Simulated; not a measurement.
Nudged elastic band, with input and output: C2H6Sn

- system: C2H6Sn, SMILES C=[CH][SnH3]
- method: RKS PBE/def2-SVP

It belongs to a series of runs on one base structure; here: band between the two ends. Figures and captions count atoms from 1; the log counts them from 0 in places.

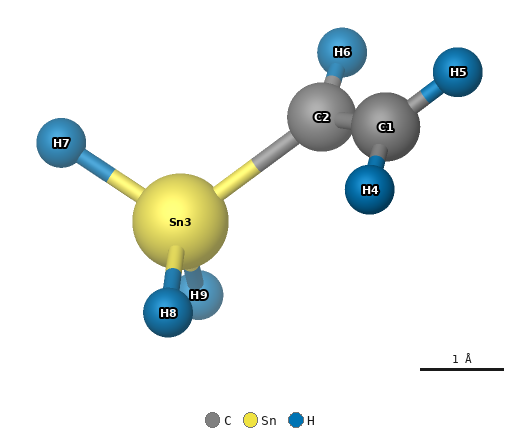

Fig. 1: The starting structure (ball-and-stick view, seen at a tilt; atoms are numbered from 1 in the order of the input). Sticks mark near contacts. Bond lengths as drawn: C–C 1.35 Å, C–H 1.10 to 1.11 Å, C–Sn 2.16 Å and H–Sn 1.73 Å.

Input file
```yaml
crystal:
  periodic: [false, false, false]
  atoms:
    - { symbol: C, position_ang: [-0.835604, 0.898136, -1.147734] }
    - { symbol: C, position_ang: [0.133264, 0.823051, -0.21707] }
    - { symbol: Sn, position_ang: [0.559183, -0.973294, 0.894828] }
    - { symbol: H, position_ang: [-1.479664, 0.038135, -1.40325] }
    - { symbol: H, position_ang: [-1.035812, 1.831192, -1.706236] }
    - { symbol: H, position_ang: [0.744458, 1.719931, -0.006725] }
    - { symbol: H, position_ang: [2.194348, -1.475354, 0.633831] }
    - { symbol: H, position_ang: [-0.527653, -2.201444, 0.345428] }
    - { symbol: H, position_ang: [0.33598, -0.706654, 2.589829] }
basis:
  gaussian: { orbitals: def2-SVP }
hamiltonian:
  xc: pbe
neb:
  order_check: false
  images: 7
  f_tol: 0.05
  max_iterations: 60
  final_atoms:
    - { symbol: C, position_ang: [-0.32267839, 0.99609495, -1.31943956] }
    - { symbol: C, position_ang: [-0.47797847, 0.70811533, -0.01431872] }
    - { symbol: Sn, position_ang: [0.44054086, -0.99640127, 0.93504013] }
    - { symbol: H, position_ang: [0.29211571, 0.37573968, -1.99500532] }
    - { symbol: H, position_ang: [-0.80687801, 1.87475083, -1.78388819] }
    - { symbol: H, position_ang: [-1.10691202, 1.36968811, 0.60921548] }
    - { symbol: H, position_ang: [1.37845002, -1.82506095, -0.25856801] }
    - { symbol: H, position_ang: [-0.76828329, -2.0590441, 1.57129025] }
    - { symbol: H, position_ang: [1.4601236, -0.49018358, 2.23857493] }
  initial_path:
    images:
      - { positions_ang: [[-0.835604, 0.898136, -1.147734], [0.133264, 0.823051, -0.21707], [0.559183, -0.973294, 0.894828], [-1.479664, 0.038135, -1.40325], [-1.035812, 1.831192, -1.706236], [0.744458, 1.719931, -0.006725], [2.194348, -1.475354, 0.633831], [-0.527653, -2.201444, 0.345428], [0.33598, -0.706654, 2.589829]] }
      - { positions_ang: [[-0.76109155, 0.87851806, -1.17538924], [0.06140659, 0.83148458, -0.17114141], [0.52375827, -0.96639496, 0.89493994], [-1.25783084, 0.01659202, -1.50468085], [-0.9966597, 1.81660304, -1.72558608], [0.53302044, 1.74236676, 0.12442521], [2.09496492, -1.52160091, 0.47012168], [-0.61179636, -2.16395351, 0.48629743], [0.50272823, -0.67991608, 2.58391433]] }
      - { positions_ang: [[-0.6865791, 0.85890012, -1.20304448], [-0.01045081, 0.83991817, -0.12521283], [0.48833353, -0.95949592, 0.89505187], [-1.03599767, -0.00495097, -1.60611171], [-0.95750741, 1.80201407, -1.74493616], [0.32158287, 1.76480253, 0.25557542], [1.99558184, -1.56784781, 0.30641237], [-0.69593972, -2.12646302, 0.62716685], [0.66947647, -0.65317817, 2.57799966]] }
      - { positions_ang: [[-0.61206664, 0.83928218, -1.23069971], [-0.08230822, 0.84835175, -0.07928424], [0.4529088, -0.95259688, 0.89516381], [-0.81416451, -0.02649395, -1.70754256], [-0.91835511, 1.78742511, -1.76428624], [0.11014531, 1.78723829, 0.38672562], [1.89619876, -1.61409472, 0.14270305], [-0.78008308, -2.08897253, 0.76803628], [0.8362247, -0.62644025, 2.57208499]] }
      - { positions_ang: [[-0.53755419, 0.81966424, -1.25835495], [-0.15416563, 0.85678533, -0.03335565], [0.41748406, -0.94569784, 0.89527575], [-0.59233135, -0.04803693, -1.80897341], [-0.87920281, 1.77283614, -1.78363632], [-0.10129225, 1.80967406, 0.51787583], [1.79681568, -1.66034162, -0.02100627], [-0.86422644, -2.05148204, 0.9089057], [1.00297293, -0.59970233, 2.56617033]] }
      - { positions_ang: [[-0.48383524, 0.86377191, -1.2736261], [-0.23511884, 0.81961783, -0.02859642], [0.42324826, -0.9583737, 0.90521684], [-0.37121958, 0.05790722, -1.85548139], [-0.86112161, 1.79831482, -1.78369929], [-0.35269719, 1.69967757, 0.54071074], [1.69222426, -1.70152145, -0.0803967], [-0.84024065, -2.05337255, 1.07450184], [1.1172606, -0.57232265, 2.48427148]] }
      - { positions_ang: [[-0.43011629, 0.90787959, -1.28889726], [-0.31607205, 0.78245033, -0.02383718], [0.42901246, -0.97104955, 0.91515794], [-0.15010782, 0.16385137, -1.90198936], [-0.84304041, 1.82379349, -1.78376225], [-0.60410214, 1.58968108, 0.56354565], [1.58763285, -1.74270128, -0.13978714], [-0.81625487, -2.05526307, 1.24009798], [1.23154827, -0.54494296, 2.40237263]] }
      - { positions_ang: [[-0.37639734, 0.95198727, -1.30416841], [-0.39702526, 0.74528283, -0.01907795], [0.43477666, -0.98372541, 0.92509904], [0.07100394, 0.26979553, -1.94849734], [-0.82495921, 1.84927216, -1.78382522], [-0.85550708, 1.4796846, 0.58638057], [1.48304144, -1.78388112, -0.19917758], [-0.79226908, -2.05715358, 1.40569412], [1.34583593, -0.51756327, 2.32047378]] }
      - { positions_ang: [[-0.32267839, 0.99609495, -1.31943956], [-0.47797847, 0.70811533, -0.01431872], [0.44054086, -0.99640127, 0.93504013], [0.29211571, 0.37573968, -1.99500532], [-0.80687801, 1.87475083, -1.78388819], [-1.10691202, 1.36968811, 0.60921548], [1.37845002, -1.82506095, -0.25856801], [-0.76828329, -2.0590441, 1.57129025], [1.4601236, -0.49018358, 2.23857493]] }
```

Launch command:
```bash
dft run input.yaml --threads 1 --pin off --max-ram 2048MiB --backend cpu --events-out ev --progress --plain --runs-dir out
```

Output
```
Engine: dft, aarch64-unknown-linux-gnu
Functional definition: PBE
  parameter kappa = 0.804
  parameter beta = 0.06672455060314922
  exchange = pbe_x(kappa = kappa, mu = beta*pi^2/3)
  correlation = pbe_c(beta = beta)
955 factors; their error is unknown
mean field evaluation 1: about -7989.4552 eV, gradient 5.0e1 eV
mean field evaluation 2: about -7972.7794 eV, gradient 8.7e1 eV
mean field evaluation 4: about -7996.5356 eV, gradient 2.9e0 eV
mean field evaluation 8: about -7996.5732 eV, gradient 1.1e-1 eV
mean field evaluation 16: about -7996.5454 eV, gradient 1.1e-4 eV
mean field -7996.54540713 eV, -293.8676234588 hartree, gradient 1.4e-5 eV, S^2 0.000000; 0 other end points of the search recorded, 0 dependent functions left out
the calculation of the forces begins
reference -7996.54544699 eV, -293.8676249238 hartree; 20, 20 occupied and 64, 64 virtual orbitals, 955 factors
955 factors; their error is unknown
mean field evaluation 32: about -7996.5454 eV, gradient 2.5e-3 eV
mean field -7996.54536933 eV, -293.8676220696 hartree, gradient 1.3e-5 eV, S^2 0.000000; 0 other end points of the search recorded, 0 dependent functions left out
[... from here on the field's lines of each further geometry are left out, up to the last ...]
NEB iter   1: max|band force component| = 4.163e0 eV/Å  barrier→ = 0.5631 eV  barrier← = 0.5631 eV  Δτ_max = 0.1519 Å  (234 SCF iters)
NEB iter   2: max|band force component| = 1.152e0 eV/Å  barrier→ = 0.1392 eV  barrier← = 0.1392 eV  Δτ_max = 0.1519 Å  (195 SCF iters)
NEB iter   3: max|band force component| = 1.202e0 eV/Å  barrier→ = 0.1582 eV  barrier← = 0.1581 eV  Δτ_max = 0.0793 Å  (191 SCF iters)
NEB iter   4: max|band force component| = 5.583e-1 eV/Å  barrier→ = 0.0419 eV  barrier← = 0.0419 eV  Δτ_max = 0.0443 Å  (189 SCF iters)
NEB iter   5: max|band force component| = 1.334e-1 eV/Å  barrier→ = 0.0351 eV  barrier← = 0.0350 eV  CI = image 4  Δτ_max = 0.0154 Å  (198 SCF iters)
NEB iter   6: max|band force component| = 6.900e-2 eV/Å  barrier→ = 0.0342 eV  barrier← = 0.0342 eV  CI = image 4  Δτ_max = 0.0093 Å  (173 SCF iters)
the calculation of the forces begins
reference -7996.53952988 eV, -293.8674074739 hartree; 20, 20 occupied and 64, 64 virtual orbitals, 955 factors
955 factors; their error is unknown
mean field evaluation 576: about -7996.5113 eV, gradient 1.9e-1 eV
mean field -7996.51142066 eV, -293.8663744790 hartree, gradient 1.3e-5 eV, S^2 0.000000; 1 other end points of the search recorded, 0 dependent functions left out
the calculation of the forces begins
reference -7996.51146117 eV, -293.8663759679 hartree; 20, 20 occupied and 64, 64 virtual orbitals, 955 factors
NEB iter   7: max|band force component| = 2.407e-2 eV/Å  barrier→ = 0.0340 eV  barrier← = 0.0339 eV  CI = image 4  Δτ_max = 0.0000 Å  (341 SCF iters)
```

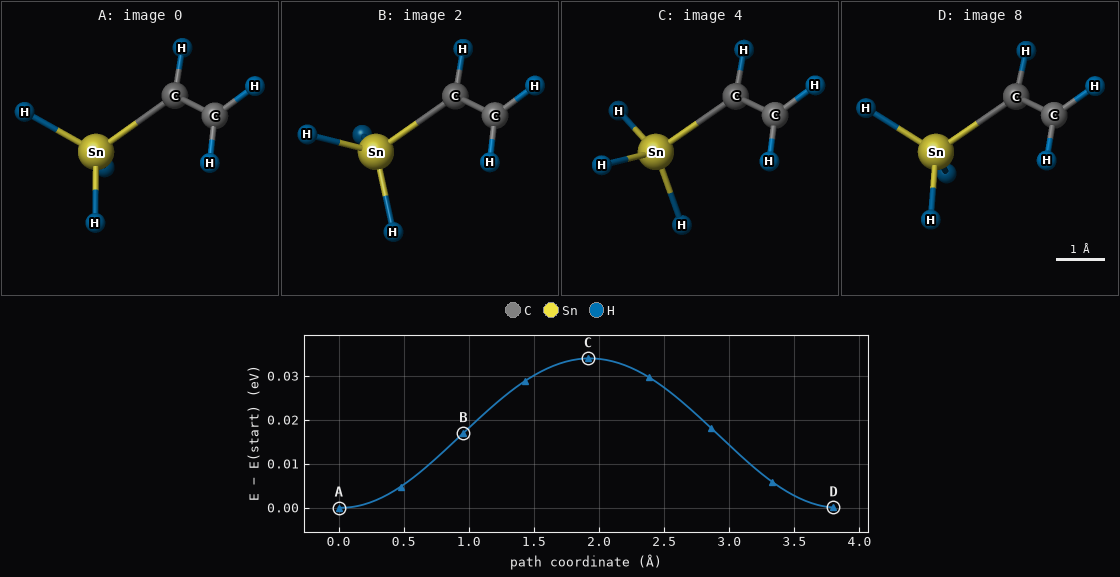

Fig. 2: Images of the last band (counted from 0; ball-and-stick, seen at a tilt) above the energy along the path; the line is a cubic interpolation that uses the forces. The highest image is number 4, 0.034 eV above the start and 0.034 eV above the end (the climbing image); start and end have the same energy. The path is 3.80 Å long. The band converged in 7 iterations.

```
Total energy: -7996.51146117 eV, -293.8663759679 hartree
Atom 0 at    -0.585813     0.890896    -1.319496 Å, force     0.012614    -0.013361     0.024134 eV/Å
Atom 1 at    -0.137306     0.839034    -0.052044 Å, force    -0.000819    -0.006057    -0.016737 eV/Å
Atom 2 at     0.485563    -0.976977     0.938580 Å, force    -0.004227    -0.003178     0.000234 eV/Å
Atom 3 at    -0.671359    -0.004831    -1.960052 Å, force    -0.002792     0.008790     0.001581 eV/Å
Atom 4 at    -0.893254     1.843767    -1.786887 Å, force    -0.006062     0.010571    -0.010026 eV/Å
Atom 5 at    -0.076357     1.775325     0.532274 Å, force    -0.002551     0.002435    -0.001973 eV/Å
Atom 6 at     1.810982    -1.698131     0.093351 Å, force     0.004647    -0.001083    -0.003725 eV/Å
Atom 7 at    -0.819382    -2.111638     0.983723 Å, force    -0.000673    -0.000634     0.001183 eV/Å
Atom 8 at     0.975426    -0.603745     2.553453 Å, force    -0.000136     0.002517     0.005329 eV/Å
Dipole moment:    -0.039108     0.101578    -0.068985 e Å
this run last wrote the band of iteration 7 to [file]
```

The last band as extended XYZ (Å, eV, eV/Å)
```
9
Properties=species:S:1:pos:R:3:forces:R:3 image=0 energy=-7996.54541
C    -0.8356    0.8981   -1.1477   -0.0064  -0.0005  -0.0060
C     0.1333    0.8231   -0.2171    0.0000   0.0104  -0.0039
Sn    0.5592   -0.9733    0.8948   -0.0023  -0.0056  -0.0010
H    -1.4797    0.0381   -1.4033    0.0015   0.0027  -0.0012
H    -1.0358    1.8312   -1.7062    0.0032  -0.0060   0.0062
H     0.7445    1.7199   -0.0067    0.0003  -0.0031   0.0019
H     2.1943   -1.4754    0.6338    0.0007  -0.0009  -0.0005
H    -0.5277   -2.2014    0.3454    0.0032   0.0030   0.0029
H     0.3360   -0.7067    2.5898   -0.0003   0.0000   0.0015
9
Properties=species:S:1:pos:R:3:forces:R:3 image=1 energy=-7996.54061
C    -0.7852    0.8847   -1.1985   -0.0041  -0.0107   0.0026
C     0.0725    0.8401   -0.1628    0.0036   0.0054  -0.0019
Sn    0.5440   -0.9711    0.9078    0.0032   0.0012  -0.0005
H    -1.3140   -0.0110   -1.5698   -0.0060   0.0068   0.0062
H    -1.0034    1.8272   -1.7333   -0.0004   0.0022   0.0019
H     0.5690    1.7729    0.1623    0.0058  -0.0036  -0.0088
H     2.1229   -1.5360    0.4798    0.0049   0.0023   0.0059
H    -0.6284   -2.1690    0.4841    0.0009  -0.0023  -0.0071
H     0.5112   -0.6841    2.6132   -0.0079  -0.0014   0.0017
9
Properties=species:S:1:pos:R:3:forces:R:3 image=2 energy=-7996.52846
C    -0.7264    0.8804   -1.2454   -0.0033  -0.0155   0.0047
C     0.0044    0.8479   -0.1162    0.0059   0.0067  -0.0050
Sn    0.5267   -0.9720    0.9189    0.0044   0.0006   0.0014
H    -1.1217   -0.0331   -1.7240   -0.0114   0.0087   0.0064
H    -0.9679    1.8310   -1.7551   -0.0018   0.0032   0.0024
H     0.3686    1.7993    0.3133    0.0097  -0.0028  -0.0103
H     2.0353   -1.5900    0.3377    0.0064   0.0046   0.0080
H    -0.7065   -2.1512    0.6409    0.0002  -0.0037  -0.0103
H     0.6760   -0.6585    2.6128   -0.0101  -0.0018   0.0027
9
Properties=species:S:1:pos:R:3:forces:R:3 image=3 energy=-7996.51650
C    -0.6593    0.8826   -1.2862    0.0006  -0.0070   0.0066
C    -0.0662    0.8478   -0.0792    0.0047  -0.0040  -0.0040
Sn    0.5073   -0.9741    0.9291    0.0038   0.0012   0.0015
H    -0.9049   -0.0310   -1.8561   -0.0102   0.0064   0.0024
H    -0.9319    1.8370   -1.7727   -0.0022   0.0024   0.0007
H     0.1509    1.8001    0.4384    0.0066   0.0014  -0.0078
H     1.9317   -1.6427    0.2084    0.0037   0.0036   0.0061
H    -0.7693   -2.1342    0.8085    0.0005  -0.0033  -0.0062
H     0.8303   -0.6317    2.5927   -0.0075  -0.0007   0.0007
9
Properties=species:S:1:pos:R:3:forces:R:3 image=4 energy=-7996.51142
C    -0.5858    0.8909   -1.3195    0.0126  -0.0134   0.0241
C    -0.1373    0.8390   -0.0520   -0.0008  -0.0061  -0.0167
Sn    0.4856   -0.9770    0.9386   -0.0042  -0.0032   0.0002
H    -0.6714   -0.0048   -1.9601   -0.0028   0.0088   0.0016
H    -0.8933    1.8438   -1.7869   -0.0061   0.0106  -0.0100
H    -0.0764    1.7753    0.5323   -0.0026   0.0024  -0.0020
H     1.8110   -1.6981    0.0934    0.0046  -0.0011  -0.0037
H    -0.8194   -2.1116    0.9837   -0.0007  -0.0006   0.0012
H     0.9754   -0.6037    2.5535   -0.0001   0.0025   0.0053
9
Properties=species:S:1:pos:R:3:forces:R:3 image=5 energy=-7996.51574
C    -0.5139    0.9065   -1.3363    0.0007   0.0024   0.0108
C    -0.2210    0.8220   -0.0262    0.0021  -0.0031   0.0032
Sn    0.4719   -0.9804    0.9412   -0.0030  -0.0031   0.0000
H    -0.4176    0.0488   -2.0248    0.0080   0.0020  -0.0142
H    -0.8707    1.8484   -1.7916    0.0004   0.0006  -0.0053
H    -0.3386    1.7202    0.6071   -0.0102   0.0018   0.0024
H     1.7049   -1.7222   -0.0181   -0.0043  -0.0031  -0.0037
H    -0.8314   -2.1031    1.1307    0.0005   0.0009   0.0086
H     1.1048   -0.5865    2.5009    0.0057   0.0017  -0.0019
9
Properties=species:S:1:pos:R:3:forces:R:3 image=6 energy=-7996.52716
C    -0.4443    0.9294   -1.3415    0.0060  -0.0071   0.0076
C    -0.3085    0.7940   -0.0099   -0.0035   0.0033   0.0000
Sn    0.4598   -0.9842    0.9414   -0.0009  -0.0016   0.0008
H    -0.1630    0.1319   -2.0516    0.0121   0.0078  -0.0089
H    -0.8494    1.8531   -1.7936    0.0017   0.0013  -0.0018
H    -0.6071    1.6322    0.6460   -0.0142  -0.0036   0.0019
H     1.5977   -1.7435   -0.1162   -0.0087  -0.0034  -0.0054
H    -0.8241   -2.0956    1.2756   -0.0009   0.0011   0.0110
H     1.2274   -0.5636    2.4327    0.0085   0.0022  -0.0054
9
Properties=species:S:1:pos:R:3:forces:R:3 image=7 energy=-7996.53949
C    -0.3793    0.9585   -1.3350    0.0058  -0.0049  -0.0021
C    -0.3966    0.7557   -0.0051   -0.0028   0.0021   0.0051
Sn    0.4487   -0.9887    0.9394    0.0004  -0.0006   0.0006
H     0.0780    0.2405   -2.0384    0.0086   0.0065  -0.0030
H    -0.8266    1.8601   -1.7920    0.0012   0.0017   0.0006
H    -0.8682    1.5142    0.6463   -0.0115  -0.0045  -0.0011
H     1.4883   -1.7709   -0.1996   -0.0072  -0.0028  -0.0039
H    -0.8016   -2.0841    1.4214   -0.0007   0.0008   0.0084
H     1.3459   -0.5315    2.3458    0.0061   0.0016  -0.0048
9
Properties=species:S:1:pos:R:3:forces:R:3 image=8 energy=-7996.54537
C    -0.3227    0.9961   -1.3194    0.0009   0.0020  -0.0066
C    -0.4780    0.7081   -0.0143    0.0022  -0.0071   0.0031
Sn    0.4405   -0.9964    0.9350   -0.0046   0.0056  -0.0046
H     0.2921    0.3757   -1.9950    0.0037  -0.0061   0.0010
H    -0.8069    1.8748   -1.7839   -0.0006   0.0015   0.0077
H    -1.1069    1.3697    0.6092   -0.0009  -0.0006   0.0008
H     1.3784   -1.8251   -0.2586   -0.0018   0.0032   0.0024
H    -0.7683   -2.0590    1.5713    0.0020   0.0017   0.0002
H     1.4601   -0.4902    2.2386   -0.0008  -0.0002  -0.0039
```

Results in brief

```tsv
quantity	value
outcome	converged
highest image above the start	0.034 eV
highest image above the end	0.034 eV
hardware	1 thread of Arm Neoverse V2, 24 GiB of memory available, shared host
wall time	100 s
peak memory	0.11 GiB
```

Remarks

Whether the highest image is a saddle point, and of what order, was not checked.
